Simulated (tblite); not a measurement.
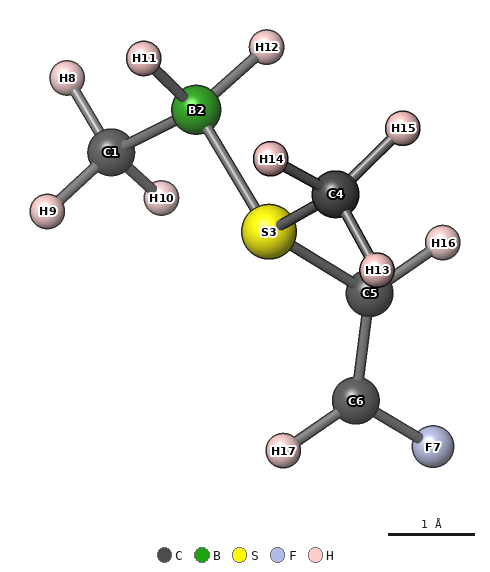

C₄H₁₀BFS, before the relaxation. A ball-and-stick model, seen from a free direction.

Theory: GFN2-xTB geometry optimisation, gas phase in tblite 0.8.0.

```xyz
17

C     1.9345   -1.1906   -0.6025
B     1.4697    0.0661    0.2798
S    -0.2192    0.6100   -0.2029
C    -0.6171    2.2328    0.4262
C    -1.4341   -0.5589    0.3093
C    -2.1670   -1.2139   -0.6027
F    -3.0889   -2.1165   -0.2002
H     2.9592   -1.4899   -0.3105
H     1.9220   -0.9118   -1.6747
H     1.2294   -2.0408   -0.4322
H     2.2377    0.9588    0.1307
H     1.4647   -0.2520    1.4418
H    -1.6321    2.5279    0.1006
H     0.1353    2.9584    0.0666
H    -0.5999    2.2071    1.5458
H    -1.5796   -0.7448    1.3731
H    -2.0215   -1.0298   -1.6583
```

> Where does the relaxation end?

The energy falls by 0.740 eV in 128 geometry steps. H17 moves most after the best rigid fit: 0.78 Å. Largest moves by element: H 0.78 Å, S 0.45 Å, F 0.44 Å, C 0.37 Å, B 0.07 Å. Near-neighbour distances that change, for instance: B2–S3 1.839 → 2.051 Å, S3–C4 1.785 → 1.821 Å, C1–H10 1.118 → 1.090 Å, C5–C6 1.341 → 1.322 Å. Bond angles that change, for instance: B2–S3–C4 112.4° → 99.8°, C4–S3–C5 110.3° → 98.5°, B2–S3–C5 111.1° → 99.7°. Among other motions, groups turn about S3–C5 by about 35°. Cost: 2.5 s on 1 thread of Intel(R) Xeon(R) Processor @ 2.50GHz, with other jobs on the host.

Step by step:

```tsv
step	E − E(0), eV
0	0.0000
1	-0.2864
2	-0.4348
3	-0.4890
4	-0.5188
5	-0.5361
6	-0.5506
7	-0.5696
8	-0.5853
9	-0.5974
10	-0.6070
16	-0.6582
22	-0.6963
29	-0.7079
35	-0.7111
41	-0.7160
47	-0.7191
53	-0.7215
60	-0.7239
66	-0.7271
72	-0.7311
78	-0.7332
85	-0.7355
91	-0.7366
97	-0.7375
103	-0.7390
109	-0.7392
116	-0.7395
122	-0.7400
128	-0.7402
```

The structure at the end:

```xyz
17

C     1.7395   -1.2425   -0.6106
B     1.4433    0.0963    0.2285
S    -0.2851    0.8667   -0.5618
C    -0.5816    2.2302    0.6080
C    -1.4499   -0.2895    0.0860
C    -1.8286   -1.3563   -0.5976
F    -2.6835   -2.2448   -0.0738
H     2.6899   -1.6706   -0.2976
H     1.8145   -1.0611   -1.6824
H     0.9849   -2.0152   -0.4608
H     2.1884    0.9959    0.0255
H     1.1540   -0.0675    1.3687
H    -1.6197    2.5399    0.5431
H     0.0688    3.0466    0.3106
H    -0.3254    1.9074    1.6125
H    -1.8030   -0.1056    1.0879
H    -1.5135   -1.6178   -1.5962
```

After the run, drawn alike:

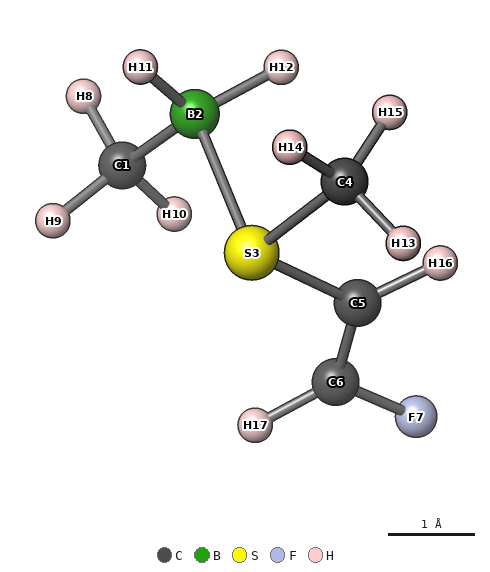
